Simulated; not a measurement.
**Nudged elastic band of C₂H₇AlFN**

System: C₂H₇AlFN, SMILES C[CH2][Al]([NH2])[F].
Method: SPW92/STO-3G, RKS.

The starting geometry was optimised with SPW92/STO-3G. Figures and captions count atoms from 1; the log counts them from 0 in places.

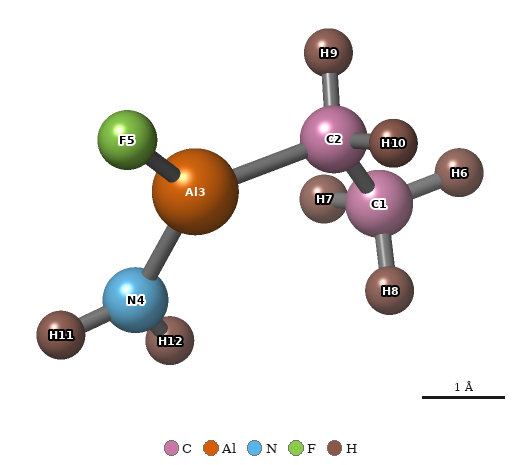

The structure as given in the input (ball-and-stick view, seen at a tilt; atoms are numbered from 1 in the order of the input). Sticks mark near contacts. Bond lengths as drawn: Al–C 1.91 Å, Al–F 1.63 Å, Al–N 1.73 Å, C–C 1.54 Å, C–H 1.10 Å and H–N 1.04 Å.

### Summary

- outcome: converged
- highest image above the start: 0.123 eV
- highest image above the end: 0.123 eV
- dipole moment (one image of the band): 0.90 D
- hardware: 1 thread of Intel Xeon @ 2.50GHz (Skylake/Cascade Lake), 12 GiB of memory available, shared host
- wall time: 3.3 min
- peak memory: 0.12 GiB

### The input
```yaml
crystal:
  periodic: [false, false, false]
  atoms:
    - {symbol: C, position_ang: [-0.602683, 0.656249, 1.262160]}
    - {symbol: C, position_ang: [0.556697, 0.988300, 0.301191]}
    - {symbol: Al, position_ang: [0.756122, -0.308115, -1.087571]}
    - {symbol: "N", position_ang: [-0.307796, -1.664551, -1.153981]}
    - {symbol: F, position_ang: [1.893366, -0.224720, -2.251541]}
    - {symbol: H, position_ang: [-0.707191, 1.412535, 2.059593]}
    - {symbol: H, position_ang: [-0.449669, -0.319166, 1.753496]}
    - {symbol: H, position_ang: [-1.565984, 0.608561, 0.727338]}
    - {symbol: H, position_ang: [1.486926, 1.071615, 0.887638]}
    - {symbol: H, position_ang: [0.382605, 1.989327, -0.127551]}
    - {symbol: H, position_ang: [-0.290453, -2.425348, -1.860304]}
    - {symbol: H, position_ang: [-1.074839, -1.839686, -0.476469]}
basis:
  gaussian:
    orbitals: STO-3G
hamiltonian:
  xc: {name: SPW92}
neb:
  images: 7
  max_iterations: 60
  spring: 10
  final_atoms:
    - {symbol: C, position_ang: [-0.644995, 0.686244, 1.224883]}
    - {symbol: C, position_ang: [0.470916, 1.050960, 0.224909]}
    - {symbol: Al, position_ang: [0.783954, -0.325266, -1.062492]}
    - {symbol: "N", position_ang: [-0.185908, -1.752268, -1.045462]}
    - {symbol: F, position_ang: [1.935396, -0.246548, -2.213032]}
    - {symbol: H, position_ang: [-1.601653, 0.500167, 0.708395]}
    - {symbol: H, position_ang: [-0.819853, 1.491435, 1.959793]}
    - {symbol: H, position_ang: [-0.393196, -0.225966, 1.791413]}
    - {symbol: H, position_ang: [1.392737, 1.269241, 0.789745]}
    - {symbol: H, position_ang: [0.197698, 1.993956, -0.277911]}
    - {symbol: H, position_ang: [-0.104885, -2.558128, -1.695258]}
    - {symbol: H, position_ang: [-0.951143, -1.931222, -0.366657]}
```

Launched with:
```bash
dft run run.yaml --threads 1 --pin off --max-ram 2610MiB --events-out events.jsonl --progress --plain --runs-dir runs
```

### Output
```
Functional definition: SPW92
  name "SPW92"
  exchange = slater_x
  correlation = pw_c
517 factors; integrals over basis functions are off by at most 1.6e-5 eV
mean field evaluation 1: about -12745.8605 eV, gradient 3.3e1 eV
mean field evaluation 2: about -12737.1502 eV, gradient 6.4e1 eV
mean field evaluation 4: about -12749.1736 eV, gradient 3.7e0 eV
mean field evaluation 8: about -12749.1105 eV, gradient 7.3e-2 eV
mean field -12749.11056761 eV, -468.5211717022 hartree, gradient 1.1e-5 eV, S^2 0.000000; 0 other end points of the search recorded, 0 dependent functions left out
the calculation of the forces begins
reference -12749.11059163 eV, -468.5211725849 hartree; 24, 24 occupied and 12, 12 virtual orbitals, 517 factors
519 factors; integrals over basis functions are off by at most 3.3e-5 eV
mean field evaluation 16: about -12745.8597 eV, gradient 3.3e1 eV
mean field -12749.11051674 eV, -468.5211698329 hartree, gradient 1.1e-5 eV, S^2 0.000000; 0 other end points of the search recorded, 0 dependent functions left out
[... from here on the field's lines of each further geometry are left out, up to the last ...]
NEB iter   1: max|band force component| = 7.269e1 eV/Å  barrier→ = 27.6066 eV  barrier← = 27.6065 eV  Δτ_max = 0.1974 Å  (203 SCF iters)
NEB iter   2: max|band force component| = 1.924e1 eV/Å  barrier→ = 7.4039 eV  barrier← = 7.4039 eV  Δτ_max = 0.1649 Å  (176 SCF iters)
NEB iter   3: max|band force component| = 9.070e0 eV/Å  barrier→ = 3.2060 eV  barrier← = 3.2060 eV  Δτ_max = 0.1772 Å  (175 SCF iters)
NEB iter   4: max|band force component| = 3.581e0 eV/Å  barrier→ = 0.7195 eV  barrier← = 0.7194 eV  Δτ_max = 0.1221 Å  (173 SCF iters)
NEB iter   5: max|band force component| = 1.139e0 eV/Å  barrier→ = 0.1711 eV  barrier← = 0.1710 eV  Δτ_max = 0.0626 Å  (174 SCF iters)
NEB iter   6: max|band force component| = 5.192e-1 eV/Å  barrier→ = 0.1245 eV  barrier← = 0.1245 eV  Δτ_max = 0.0668 Å  (174 SCF iters)
NEB iter   7: max|band force component| = 9.846e-2 eV/Å  barrier→ = 0.1236 eV  barrier← = 0.1235 eV  CI = image 4  Δτ_max = 0.0292 Å  (173 SCF iters)
NEB iter   8: max|band force component| = 5.424e-2 eV/Å  barrier→ = 0.1227 eV  barrier← = 0.1226 eV  CI = image 4  Δτ_max = 0.0047 Å  (171 SCF iters)
the calculation of the forces begins
reference -12749.10960255 eV, -468.5211362368 hartree; 24, 24 occupied and 12, 12 virtual orbitals, 519 factors
these checks for a lower state are left out or cut short: stability, starts, cluster_reference, orbital_swaps, neighbouring_geometries, increment
519 factors; integrals over basis functions are off by at most 3.4e-5 eV
mean field -12749.11036868 eV, -468.5211643915 hartree, gradient 1.6e-6 eV, S^2 0.000000; 0 other end points of the search recorded, 0 dependent functions left out
the calculation of the forces begins
reference -12749.11039252 eV, -468.5211652679 hartree; 24, 24 occupied and 12, 12 virtual orbitals, 519 factors
NEB iter   9: max|band force component| = 2.352e-2 eV/Å  barrier→ = 0.1226 eV  barrier← = 0.1226 eV  CI = image 4  CI's point: of a kind that is not told: the force calls were inconclusive, a negative curvature could not be distinguished from the path's own, the only one lies far off the path, or fixed occupations may fill a level only in part  Δτ_max = 0.0000 Å  (877 SCF iters)
```

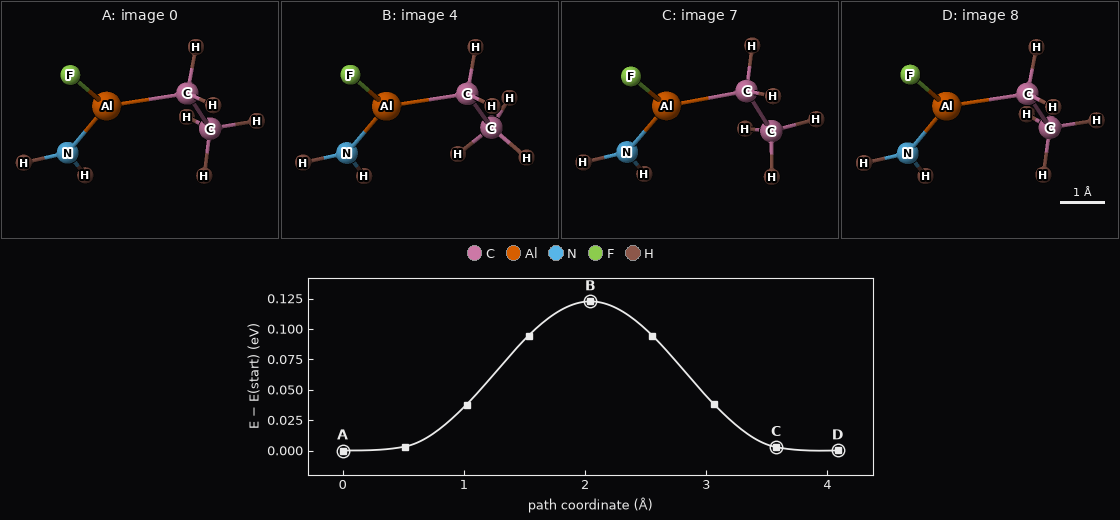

Images of the last band (counted from 0; ball-and-stick, seen at a tilt) above the energy along the path; the line is a cubic interpolation that uses the forces. The highest image is number 4, 0.123 eV above the start and 0.123 eV above the end (the climbing image); start and end have the same energy. The path is 4.09 Å long. The band converged in 9 iterations.

```
Total energy: -12748.98796546 eV, -468.5166661561 hartree
Atom 0 at    -0.441804     0.484058     1.429704 Å, force    -0.002848    -0.006203    -0.006197 eV/Å
Atom 1 at     0.721161     0.796215     0.447681 Å, force     0.001504     0.000470    -0.000131 eV/Å
Atom 2 at     0.659247    -0.212223    -1.172752 Å, force    -0.000653    -0.005046    -0.010103 eV/Å
Atom 3 at    -0.629876    -1.321979    -1.462928 Å, force    -0.007707     0.005002     0.017972 eV/Å
Atom 4 at     1.781440    -0.094993    -2.348530 Å, force     0.001265     0.001539     0.001923 eV/Å
Atom 5 at    -1.041464     1.383617     1.641547 Å, force    -0.001435     0.002614     0.001034 eV/Å
Atom 6 at    -0.063553     0.111247     2.394906 Å, force     0.000937    -0.000597     0.003141 eV/Å
Atom 7 at    -1.137944    -0.280062     1.043049 Å, force     0.003886     0.004074     0.001928 eV/Å
Atom 8 at     1.680524     0.617691     0.959384 Å, force    -0.000640     0.000405    -0.000262 eV/Å
Atom 9 at     0.714323     1.873189     0.214769 Å, force     0.000229    -0.000715    -0.000197 eV/Å
Atom 10 at    -0.751305    -1.912962    -2.307787 Å, force     0.006827     0.002577    -0.003803 eV/Å
Atom 11 at    -1.413651    -1.498798    -0.805044 Å, force    -0.001366    -0.004119    -0.005306 eV/Å
Dipole moment:    -0.143985    -0.116558    -0.022596 e Å
this run last wrote the band of iteration 9 to runs//neb_band.json
```

### The last band as extended XYZ (Å, eV, eV/Å)
```
12
Properties=species:S:1:pos:R:3:forces:R:3 image=0 energy=-12749.11057
C    -0.6027    0.6562    1.2622    0.0000  -0.0026  -0.0018
C     0.5567    0.9883    0.3012   -0.0012   0.0019   0.0027
Al    0.7561   -0.3081   -1.0876   -0.0017  -0.0044  -0.0024
N    -0.3078   -1.6646   -1.1540    0.0004   0.0013   0.0008
F     1.8934   -0.2247   -2.2515   -0.0002   0.0023   0.0025
H    -0.7072    1.4125    2.0596    0.0014   0.0015  -0.0002
H    -0.4497   -0.3192    1.7535   -0.0002  -0.0005  -0.0001
H    -1.5660    0.6086    0.7273   -0.0002  -0.0004  -0.0003
H     1.4869    1.0716    0.8876    0.0010   0.0004  -0.0001
H     0.3826    1.9893   -0.1276    0.0007   0.0007  -0.0008
H    -0.2905   -2.4253   -1.8603   -0.0005  -0.0010  -0.0004
H    -1.0748   -1.8397   -0.4765    0.0006   0.0008   0.0001
12
Properties=species:S:1:pos:R:3:forces:R:3 image=1 energy=-12749.10739
C    -0.5370    0.6046    1.3272    0.0008   0.0006  -0.0020
C     0.5603    0.9780    0.3100   -0.0013   0.0024  -0.0028
Al    0.7648   -0.3240   -1.0731   -0.0005   0.0024   0.0021
N    -0.4099   -1.5735   -1.2608    0.0053  -0.0025  -0.0032
F     1.9973   -0.3263   -2.1390    0.0005  -0.0020   0.0025
H    -0.7071    1.4092    2.0636    0.0095  -0.0041   0.0099
H    -0.2675   -0.3040    1.8907   -0.0050  -0.0107  -0.0095
H    -1.5008    0.4091    0.8277   -0.0049   0.0129  -0.0006
H     1.5086    1.1276    0.8522   -0.0021   0.0034  -0.0019
H     0.3102    1.9577   -0.1311   -0.0038   0.0000  -0.0011
H    -0.4031   -2.3172   -1.9854    0.0007  -0.0039   0.0046
H    -1.2389   -1.6963   -0.6480    0.0008   0.0015   0.0019
12
Properties=species:S:1:pos:R:3:forces:R:3 image=2 energy=-12749.07278
C    -0.5041    0.5695    1.3660   -0.0051  -0.0065   0.0155
C     0.6131    0.9230    0.3590   -0.0034   0.0072  -0.0028
Al    0.7468   -0.3134   -1.0907    0.0053  -0.0058  -0.0054
N    -0.4852   -1.4962   -1.3365    0.0010  -0.0013   0.0081
F     1.9441   -0.2838   -2.1956    0.0102  -0.0100   0.0126
H    -0.8346    1.4528    1.9392    0.0388  -0.0163   0.0388
H    -0.1570   -0.1819    2.0943   -0.0137  -0.0301  -0.0461
H    -1.3969    0.1542    0.8680   -0.0143   0.0482  -0.0079
H     1.5670    1.0094    0.9044   -0.0067   0.0237  -0.0070
H     0.4142    1.9279   -0.0500   -0.0209  -0.0003  -0.0127
H    -0.5294   -2.1819   -2.1149    0.0085  -0.0076   0.0070
H    -1.3010   -1.6345   -0.7092    0.0004  -0.0012  -0.0001
12
Properties=species:S:1:pos:R:3:forces:R:3 image=3 energy=-12749.01608
C    -0.4756    0.5304    1.3991   -0.0140   0.0002   0.0027
C     0.6686    0.8613    0.4062    0.0004   0.0052  -0.0052
Al    0.7089   -0.2730   -1.1297    0.0101  -0.0206  -0.0077
N    -0.5558   -1.4147   -1.4028   -0.0073   0.0032   0.0219
F     1.8653   -0.1998   -2.2756    0.0081  -0.0051   0.0138
H    -0.9502    1.4438    1.7938    0.0321   0.0059   0.0410
H    -0.0989   -0.0389    2.2635    0.0065  -0.0502  -0.0235
H    -1.2770   -0.0738    0.9406   -0.0209   0.0402  -0.0198
H     1.6293    0.8286    0.9449   -0.0061   0.0255  -0.0050
H     0.5587    1.9055    0.0705   -0.0210   0.0029  -0.0146
H    -0.6419   -2.0514   -2.2183    0.0114  -0.0022   0.0000
H    -1.3543   -1.5731   -0.7580    0.0006  -0.0051  -0.0037
12
Properties=species:S:1:pos:R:3:forces:R:3 image=4 energy=-12748.98794
C    -0.4418    0.4841    1.4297   -0.0028  -0.0062  -0.0062
C     0.7212    0.7962    0.4477    0.0015   0.0005  -0.0001
Al    0.6592   -0.2122   -1.1728   -0.0007  -0.0050  -0.0101
N    -0.6299   -1.3220   -1.4629   -0.0077   0.0050   0.0180
F     1.7814   -0.0950   -2.3485    0.0013   0.0015   0.0019
H    -1.0415    1.3836    1.6415   -0.0014   0.0026   0.0010
H    -0.0636    0.1112    2.3949    0.0009  -0.0006   0.0031
H    -1.1379   -0.2801    1.0430    0.0039   0.0041   0.0019
H     1.6805    0.6177    0.9594   -0.0006   0.0004  -0.0003
H     0.7143    1.8732    0.2148    0.0002  -0.0007  -0.0002
H    -0.7513   -1.9130   -2.3078    0.0068   0.0026  -0.0038
H    -1.4137   -1.4988   -0.8050   -0.0014  -0.0041  -0.0053
12
Properties=species:S:1:pos:R:3:forces:R:3 image=5 energy=-12749.01600
C    -0.4059    0.4341    1.4529   -0.0102  -0.0091   0.0094
C     0.7703    0.7275    0.4858    0.0035   0.0019  -0.0006
Al    0.6112   -0.1414   -1.2073    0.0003  -0.0088  -0.0175
N    -0.7005   -1.2199   -1.5143   -0.0123   0.0096   0.0211
F     1.7020    0.0169   -2.4076   -0.0092   0.0186  -0.0002
H    -1.1157    1.2758    1.4816   -0.0253  -0.0086  -0.0488
H    -0.0545    0.2704    2.4850   -0.0019   0.0502   0.0122
H    -0.9815   -0.4624    1.1652    0.0350  -0.0284   0.0215
H     1.7117    0.4066    0.9612    0.0003  -0.0275  -0.0026
H     0.8651    1.8180    0.3599    0.0202  -0.0065   0.0191
H    -0.8559   -1.7648   -2.3842    0.0025   0.0100  -0.0072
H    -1.4693   -1.4158   -0.8443   -0.0029  -0.0015  -0.0062
12
Properties=species:S:1:pos:R:3:forces:R:3 image=6 energy=-12749.07264
C    -0.3730    0.3886    1.4673   -0.0226   0.0024   0.0101
C     0.8187    0.6521    0.5198    0.0069  -0.0040   0.0059
Al    0.5789   -0.0878   -1.2247   -0.0010   0.0016  -0.0062
N    -0.7652   -1.1190   -1.5520   -0.0039   0.0060   0.0025
F     1.6309    0.1317   -2.4496   -0.0096   0.0163  -0.0045
H    -1.1740    1.1300    1.3116   -0.0066  -0.0364  -0.0444
H    -0.0751    0.4471    2.5283   -0.0128   0.0548  -0.0042
H    -0.8167   -0.6094    1.3102    0.0375  -0.0176   0.0307
H     1.7281    0.2171    0.9673   -0.0014  -0.0246   0.0005
H     1.0017    1.7381    0.4752    0.0205  -0.0097   0.0132
H    -0.9610   -1.6032   -2.4493   -0.0060   0.0108  -0.0037
H    -1.5163   -1.3404   -0.8702   -0.0009   0.0003   0.0001
12
Properties=species:S:1:pos:R:3:forces:R:3 image=7 energy=-12749.10775
C    -0.3435    0.3397    1.4773   -0.0011  -0.0008  -0.0004
C     0.8642    0.5755    0.5478    0.0052  -0.0041   0.0008
Al    0.5685   -0.0607   -1.2291   -0.0003   0.0022   0.0024
N    -0.8267   -1.0118   -1.5831    0.0028   0.0024  -0.0068
F     1.5846    0.2200   -2.4717   -0.0025   0.0022   0.0002
H    -1.2179    0.9282    1.1538   -0.0060  -0.0089  -0.0111
H    -0.1228    0.6260    2.5204   -0.0035   0.0142  -0.0006
H    -0.6451   -0.7212    1.4861    0.0085  -0.0051   0.0097
H     1.7451    0.0748    0.9839   -0.0010  -0.0036   0.0010
H     1.1030    1.6519    0.5453    0.0029  -0.0030   0.0016
H    -1.0727   -1.4184   -2.5063   -0.0058   0.0032   0.0006
H    -1.5596   -1.2590   -0.8906    0.0009   0.0012   0.0025
12
Properties=species:S:1:pos:R:3:forces:R:3 image=8 energy=-12749.11052
C    -0.3049    0.2574    1.4954   -0.0001  -0.0044  -0.0027
C     0.8693    0.5752    0.5477    0.0007   0.0070   0.0060
Al    0.5857   -0.0849   -1.2224   -0.0042  -0.0025  -0.0064
N    -0.8944   -0.8808   -1.6140    0.0048   0.0022   0.0015
F     1.6732    0.0548   -2.4280   -0.0069  -0.0010   0.0071
H    -1.2467    0.7002    1.1301    0.0046  -0.0010   0.0017
H    -0.1313    0.6486    2.5132    0.0004  -0.0012  -0.0030
H    -0.4648   -0.8303    1.5849   -0.0016   0.0045   0.0006
H     1.7927    0.1502    0.9757   -0.0046   0.0015  -0.0023
H     1.0222    1.6675    0.5316    0.0007  -0.0068  -0.0015
H    -1.1542   -1.2749   -2.5389   -0.0008   0.0002   0.0041
H    -1.6697   -1.0380   -0.9413    0.0070   0.0014  -0.0051
```

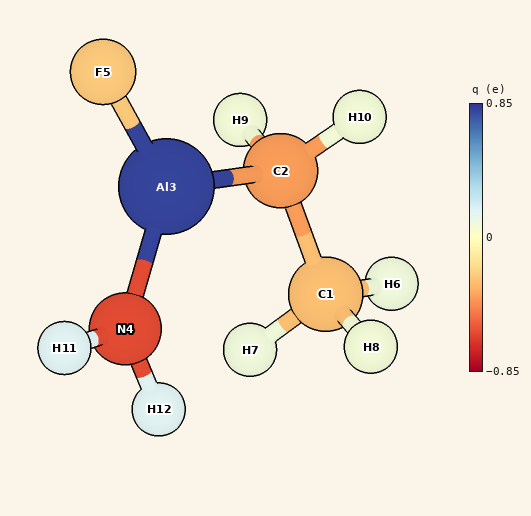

Mulliken charges, as the colour of each atom (ball-and-stick view, seen at a tilt; atoms are numbered from 1 in the order of the input). By element: C −0.38 to −0.28, Al +0.81, N −0.60, F −0.24 and H +0.07 to +0.16 e.
